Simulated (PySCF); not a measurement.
# One shape, several levels: C4H2Li2 ((LiCCH)2 ring)

Aim: a comparison of 6 runs (HF/def2-SVP, PBE0/def2-SVP, B3LYP/6-31G*, TPSSh/pcseg-2, r2SCAN/pcseg-2, MP2/def2-SVP) of C4H2Li2 ((LiCCH)2 ring). Input form: a Python script.

The calculation is run with PySCF 2.14.0.

**1. The system as given**

C4H2Li2: 8 atoms, total charge 0, spin state singlet. Geometry: a GFN2-xTB relaxation, a rough one for these elements and not checked as a minimum.

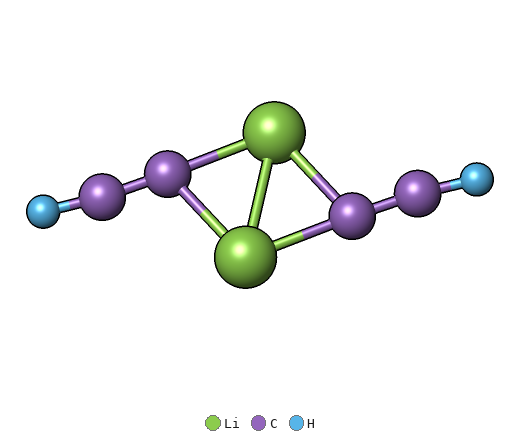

The structure, seen from a chosen angle (lithium green, carbon purple, hydrogen blue).

**2. Energy and gradient at HF/def2-SVP (run 1)**

Contents of run.py:

```python
# (LiCCH)2 ring
from pyscf import gto

molecule = gto.M(
    atom='''
Li       0.559100       0.366900      -1.018760
C        1.266240       0.455480       1.005590
C        2.382530       0.925910       1.043930
Li      -0.568960      -0.343170       1.019480
C       -1.272820      -0.440190      -1.007110
C       -2.378110      -0.936180      -1.043430
H        3.354530       1.326520       1.188390
H       -3.342510      -1.355260      -1.188090
''',
    charge=0,
    basis='def2-svp',
    verbose=4,
    max_memory=1860,
    spin=0,
)

hf = molecule.RHF()
hf.conv_tol = 1e-10
hf.kernel()
if not hf.converged:
    hf = hf.newton().run(hf.mo_coeff, hf.mo_occ)

e_final = hf.e_tot
print(f'total energy: {e_final:.8f} hartree')
grad = hf.nuc_grad_method().kernel()
dip = hf.dip_moment()
pop, q = hf.mulliken_pop()
```

The run is started by

```sh
$ OMP_NUM_THREADS=1 python run.py
```

What it wrote:

```text
PySCF version 2.14.0

[... 64 lines left out ...]
converged SCF energy = -167.346853338478
total energy: -167.34685334 hartree
[... 11 lines left out ...]
Dipole moment(X, Y, Z, Debye):  0.00192,  0.00611,  0.00705
[... 54 lines left out ...]
pop of  4 C 3py           0.40302
pop of  4 C 3pz           0.41269
pop of  4 C 3dxy          0.00981
pop of  4 C 3dyz          0.00198
pop of  4 C 3dz^2         0.00269
pop of  4 C 3dxz          0.00919
pop of  4 C 3dx2-y2       0.01039
pop of  5 C 1s            1.99020
pop of  5 C 2s            0.87415
pop of  5 C 3s            0.42528
pop of  5 C 2px           0.76801
pop of  5 C 2py           0.62014
pop of  5 C 2pz           0.54453
pop of  5 C 3px           0.16795
pop of  5 C 3py           0.41355
pop of  5 C 3pz           0.43606
pop of  5 C 3dxy          0.00798
pop of  5 C 3dyz          0.00143
pop of  5 C 3dz^2         0.00251
pop of  5 C 3dxz          0.00723
pop of  5 C 3dx2-y2       0.00808
pop of  6 H 1s            0.74076
pop of  6 H 2s            0.17047
pop of  6 H 2px           0.01778
pop of  6 H 2py           0.00718
pop of  6 H 2pz           0.00490
pop of  7 H 1s            0.74058
pop of  7 H 2s            0.17044
pop of  7 H 2px           0.01758
pop of  7 H 2py           0.00737
pop of  7 H 2pz           0.00490
 ** Mulliken atomic charges  **
charge of    0Li =      0.75814
charge of    1C =     -0.55051
charge of    2C =     -0.26655
charge of    3Li =      0.75790
charge of    4C =     -0.54993
charge of    5C =     -0.26710
charge of    6H =      0.05892
charge of    7H =      0.05914
```

Run time: 11 s. Hardware: 1 thread of Intel Xeon at 2.50GHz (Skylake/Cascade Lake), shared host; peak memory 0.17 GiB.

**3. Energy and gradient at PBE0/def2-SVP (run 2)**

Contents of calc.py:

```python
import pyscf.grad
from pyscf import gto, dft

mol = gto.M(
    atom='''
Li     1.056546     0.693341    -1.925177
C      2.392847     0.860732     1.900290
C      4.502329     1.749716     1.972742
Li    -1.075179    -0.648497     1.926538
C     -2.405281    -0.831839    -1.903162
C     -4.493977    -1.769124    -1.971797
H      6.339143     2.506759     2.245732
H     -6.316428    -2.561070    -2.245165
''',
    spin=0,
    unit='bohr',
    basis='def2-svp',
    verbose=4,
    max_memory=1860,
)

myscf = dft.RKS(mol, xc='pbe0')
myscf.conv_tol = 1e-10
myscf.grids.level = 5
myscf.kernel()
if not myscf.converged:
    myscf = myscf.newton().run(myscf.mo_coeff, myscf.mo_occ)

e_tot = myscf.e_tot
print('Final energy', e_tot)
grad = myscf.Gradients().kernel()
myscf.analyze()
```

The run is started by

```sh
$ OMP_NUM_THREADS=1 python calc.py
```

What it wrote:

```text
PySCF version 2.14.0

[... 91 lines left out ...]
Nuclear Repulsion Energy =              94.853774930457305
[... 9 lines left out ...]
MO #4   energy= -10.1748329992844  occ= 2
[... 7 lines left out ...]
MO #12  energy= -0.291144118385225 occ= 2
[... 7 lines left out ...]
MO #20  energy= 0.0451447893260681 occ= 0
[... 7 lines left out ...]
MO #28  energy= 0.143358795736847  occ= 0
[... 7 lines left out ...]
MO #36  energy= 0.470276509894452  occ= 0
[... 7 lines left out ...]
MO #44  energy= 0.629122069796599  occ= 0
[... 7 lines left out ...]
MO #52  energy= 0.804151025040744  occ= 0
[... 7 lines left out ...]
MO #60  energy= 1.33402224177741   occ= 0
[... 7 lines left out ...]
MO #68  energy= 1.86612415573883   occ= 0
[... 7 lines left out ...]
MO #76  energy= 2.12536374516556   occ= 0
[... 7 lines left out ...]
MO #84  energy= 3.63388914123837   occ= 0
[... 56 lines left out ...]
pop of  4 C 3pz           0.00147
pop of  4 C 3dxy          0.00189
pop of  4 C 3dyz          0.00027
pop of  4 C 3dz^2         0.00091
pop of  4 C 3dxz          0.00103
pop of  4 C 3dx2-y2       0.00180
pop of  5 C 1s            1.99988
pop of  5 C 2s            1.00742
pop of  5 C 3s            0.00668
pop of  5 C 2px           1.13233
pop of  5 C 2py           1.07101
pop of  5 C 2pz           1.00878
pop of  5 C 3px           0.01120
pop of  5 C 3py           0.00277
pop of  5 C 3pz           0.00127
pop of  5 C 3dxy          0.00142
pop of  5 C 3dyz          0.00010
pop of  5 C 3dz^2         0.00064
pop of  5 C 3dxz          0.00055
pop of  5 C 3dx2-y2       0.00125
pop of  6 H 1s            0.84489
pop of  6 H 2s            0.01033
pop of  6 H 2px           0.00146
pop of  6 H 2py           0.00048
pop of  6 H 2pz           0.00025
pop of  7 H 1s            0.84492
pop of  7 H 2s            0.01032
pop of  7 H 2px           0.00144
pop of  7 H 2py           0.00050
pop of  7 H 2pz           0.00025
 ** Mulliken atomic charges  **
charge of    0Li =      0.71839
charge of    1C =     -0.61631
charge of    2C =     -0.24477
charge of    3Li =      0.71853
charge of    4C =     -0.61571
charge of    5C =     -0.24530
charge of    6H =      0.14259
charge of    7H =      0.14257
Dipole moment(X, Y, Z, Debye):  0.00164,  0.00557,  0.00697
```

Run time: 46 s. Hardware: 1 thread of Intel Xeon at 2.50GHz (Skylake/Cascade Lake), shared host; peak memory 0.84 GiB.

Runs 3 to 5 aren't shown in full; the table further down has their settings and results.

**4. Energy and forces at MP2/def2-SVP (run 6)**

Contents of job.py:

```python
from pyscf import gto, scf, mp

mol = gto.M(
    atom=[
    ('Li', (0.559100, 0.366900, -1.018760)),
    ('C', (1.266240, 0.455480, 1.005590)),
    ('C', (2.382530, 0.925910, 1.043930)),
    ('Li', (-0.568960, -0.343170, 1.019480)),
    ('C', (-1.272820, -0.440190, -1.007110)),
    ('C', (-2.378110, -0.936180, -1.043430)),
    ('H', (3.354530, 1.326520, 1.188390)),
    ('H', (-3.342510, -1.355260, -1.188090)),
],
    charge=0,
    verbose=4,
    max_memory=1860,
    basis='def2-svp',
)

hf = scf.RHF(mol)
hf.conv_tol = 1e-10
hf.kernel()
if not hf.converged:
    hf = hf.newton().run(hf.mo_coeff, hf.mo_occ)

pt = mp.MP2(hf, frozen=4).run()
energy = pt.e_tot
print('E = %.10f Eh' % energy)
grad = pt.nuc_grad_method().kernel()
dip = hf.dip_moment()
pop, q = hf.mulliken_pop()
```

The run is started by

```sh
$ OMP_NUM_THREADS=1 python job.py
```

What it wrote:

```text
PySCF version 2.14.0

[... 64 lines left out ...]
converged SCF energy = -167.346853338478
[... 17 lines left out ...]
Dipole moment(X, Y, Z, Debye):  0.00192,  0.00611,  0.00705
[... 54 lines left out ...]
pop of  4 C 3py           0.40302
pop of  4 C 3pz           0.41269
pop of  4 C 3dxy          0.00981
pop of  4 C 3dyz          0.00198
pop of  4 C 3dz^2         0.00269
pop of  4 C 3dxz          0.00919
pop of  4 C 3dx2-y2       0.01039
pop of  5 C 1s            1.99020
pop of  5 C 2s            0.87415
pop of  5 C 3s            0.42528
pop of  5 C 2px           0.76801
pop of  5 C 2py           0.62014
pop of  5 C 2pz           0.54453
pop of  5 C 3px           0.16795
pop of  5 C 3py           0.41355
pop of  5 C 3pz           0.43606
pop of  5 C 3dxy          0.00798
pop of  5 C 3dyz          0.00143
pop of  5 C 3dz^2         0.00251
pop of  5 C 3dxz          0.00723
pop of  5 C 3dx2-y2       0.00808
pop of  6 H 1s            0.74076
pop of  6 H 2s            0.17047
pop of  6 H 2px           0.01778
pop of  6 H 2py           0.00718
pop of  6 H 2pz           0.00490
pop of  7 H 1s            0.74058
pop of  7 H 2s            0.17044
pop of  7 H 2px           0.01758
pop of  7 H 2py           0.00737
pop of  7 H 2pz           0.00490
 ** Mulliken atomic charges  **
charge of    0Li =      0.75814
charge of    1C =     -0.55051
charge of    2C =     -0.26655
charge of    3Li =      0.75790
charge of    4C =     -0.54993
charge of    5C =     -0.26710
charge of    6H =      0.05892
charge of    7H =      0.05914
```

Wall time 20 s (1 thread of Intel Xeon at 2.50GHz (Skylake/Cascade Lake), shared host); peak memory 0.43 GiB.

**5. Overview of the runs**

```tsv
run	level	integration grid	frozen core orbitals	energy (Eh)	dipole moment (D) of the reference	HOMO energy (eV)	LUMO energy (eV)	wall time
1	HF/def2-SVP	–	–	-167.346853	0.01	-9.82	0.95	11 s
2	PBE0/def2-SVP	5	–	-168.229138	0.01	-7.14	-0.38	46 s
3	B3LYP/6-31G* (spherical functions)	5	–	-168.599804	0.01	-6.69	-0.56	58 s
4	TPSSh/pcseg-2	5	–	-168.666704	0.01	-6.57	-0.70	5.4 min
5	r2SCAN/pcseg-2	5	–	-168.544006	0.01	-6.30	-0.46	5.3 min
6	MP2/def2-SVP	–	4	-167.862696	0.01	-9.82	0.95	20 s
```

**6. Summary of results**

| quantity | value |
| --- | --- |
| run 6: total energy | -167.86270 Eh |
| run 6: dipole moment (Hartree–Fock density) | 0.01 D |
| run 6: HOMO energy (Hartree–Fock orbitals) | -9.82 eV |
| run 6: LUMO energy (Hartree–Fock orbitals) | 0.95 eV |
| run 6: HOMO–LUMO gap (Hartree–Fock orbitals) | 10.76 eV |
| run 6: correlation energy (4 core orbitals frozen) | -515.8 mEh |
| run 6: largest force on an atom | 3.530 eV/Å |

What this shows: Over runs 1, 2, 3, 4, 5 the HOMO–LUMO gap runs from 5.84 eV (r2SCAN/pcseg-2) to 10.76 eV (HF/def2-SVP). The two ends differ in method and basis. Totals of different functionals can't be ranked against each other. All runs together took 13 min, the longest 5.4 min.
